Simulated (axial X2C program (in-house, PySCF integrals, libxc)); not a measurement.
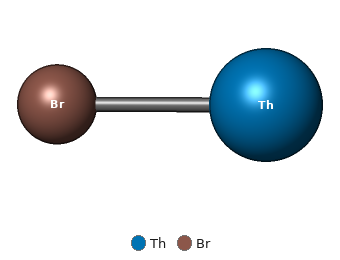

Figure 1. The molecule at the reference distance of 2.783 Å.

# Relativistic diatomic calculation, with input and output: ThBr⁻

ThBr⁻, single determinant with Ω = 2. Computed at this level: HF, two-component X2C with atomic mean-field Coulomb and Gaunt terms, Th dyall-v3z, Br dyall-av3z (cores contracted) (axial X2C program (in-house, PySCF integrals, libxc)).

### Input
```
{"zs": [90, 35], "q": -1, "bas": ["dyall-v3z", "dyall-av3z"], "levels": ["PBE0", "HF", "PBE50", "r2SCAN"], "cc": false, "r0": 2.89}
```

The line is the task of a batch: nuclear charges, charge, bases, the levels to run, a first guess of the distance and further settings. This report covers HF with spin-orbit coupling. The log is that of the reference distance 2.783 Å.

The run was one of a batch that the task file lists, launched with:
```bash
python <driver script> task.json out
```

### Log
```
two-component X2C + atomic mean field  HF
basis functions 315  fitting functions 1470  grid points 5803
iter        total energy     max residual
   1     -29075.965916808     7.80e-01
   2     -29076.015243683     8.32e-03
   3     -29076.018520874     4.21e-03
   4     -29076.019694859     2.45e-03
   5     -29076.020275144     2.07e-03
   6     -29076.020842285     1.66e-03
   7     -29076.021466962     1.15e-03
   8     -29076.021749176     5.89e-04
   9     -29076.021998125     3.40e-04
  10     -29076.022144454     2.69e-04
  11     -29076.022221628     2.16e-04
  12     -29076.022270744     1.69e-04
  13     -29076.022302942     1.49e-04
  14     -29076.022338046     1.61e-04
  15     -29076.022361882     1.72e-04
  16     -29076.022352992     1.66e-04
  17     -29076.022328034     1.49e-04
  18     -29076.022299401     1.19e-04
  19     -29076.022274163     1.09e-04
  20     -29076.022273912     7.76e-05
  21     -29076.022275978     5.93e-05
  22     -29076.022277958     4.04e-05
  23     -29076.022279553     3.80e-05
  24     -29076.022280614     2.59e-05
  25     -29076.022281351     1.83e-05
  26     -29076.022281781     1.34e-05
  27     -29076.022281961     8.55e-06
  28     -29076.022282019     5.25e-06
  29     -29076.022282042     3.43e-06
  30     -29076.022282046     2.59e-06
  31     -29076.022282049     1.46e-06
  32     -29076.022282051     1.12e-06
converged
one-electron -40757.70925078  Coulomb 11662.39526132  exact exchange -550.46286694  xc functional 0.00000000  nuclear repulsion 598.96091067  atomic mean-field constant -29.20633632
```

### The points of the curve

| R (Å) | E (hartree) | dipole (D; origin at the first atom, positive when the second is positive) | highest filled (eV) | lowest empty (eV) |
| --- | --- | --- | --- | --- |
| 2.421 | −29075.982297 | 1.09 | −0.69 | 3.31 |
| 2.533 | −29076.004314 | 0.45 | −0.74 | 3.31 |
| 2.616 | – | – | −0.72 | 3.32 |
| 2.700 | −29076.018718 | −0.93 | −0.69 | 3.32 |
| 2.783 | −29076.022282 | −1.27 | −0.70 | 3.30 |
| 2.880 | −29076.023624 | −1.75 | −0.75 | 3.27 |
| 2.978 | −29076.022878 | −2.31 | −0.80 | 3.25 |
| 3.103 | −29076.019974 | −3.11 | −0.88 | 3.22 |
| 3.256 | −29076.014795 | −4.21 | −0.99 | 3.19 |
| 3.479 | −29076.006199 | −6.01 | −1.17 | 3.15 |
| 3.785 | −29075.995046 | −8.67 | −1.42 | 3.05 |
| 4.175 | −29075.983935 | −12.05 | −1.72 | 2.86 |

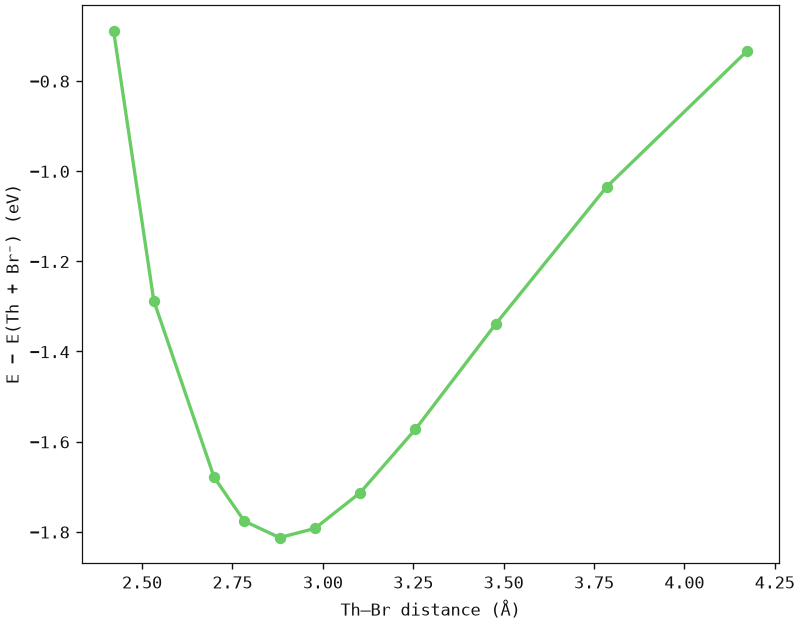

Figure 2. Energy at 11 bond lengths, for one set of occupations held fixed; the line joins the points. A polynomial of degree 6 through 8 points gives rₑ = 2.887 Å, ωₑ = 164.0 cm⁻¹, ωₑxₑ = 0.71 cm⁻¹ and Bₑ = 0.03434 cm⁻¹. The minimum lies 1.81 eV below Th + Br⁻, each computed as one determinant at the same level. 1 further points did not converge.

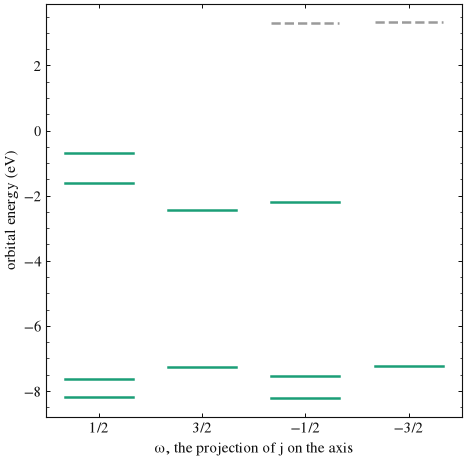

Figure 3. Orbital energies near the frontier at 2.78 Å, filled (solid) and empty (dashed). The highest filled spinor (1/2; 68 % Th s, 18 % Th d) lies at −0.70 eV, the lowest empty one (−1/2; 96 % Th p, 3 % Br p) at 3.30 eV.

### Results in brief

| quantity | value |
| --- | --- |
| outcome | converged |
| bond length rₑ | 2.887 Å |
| ωₑ | 164.0 cm⁻¹ |
| energy at the minimum | −29076.02364 hartree |
| depth below the fragments | 1.81 eV |
| hardware | 1 thread of Arm Neoverse N1, 98 GiB of memory available, shared host |
| wall time | 3 min |
| peak memory | 0.85 GiB |

### Remarks

Hartree–Fock lacks correlation, so it usually binds too weakly. Limits: some points did not converge.
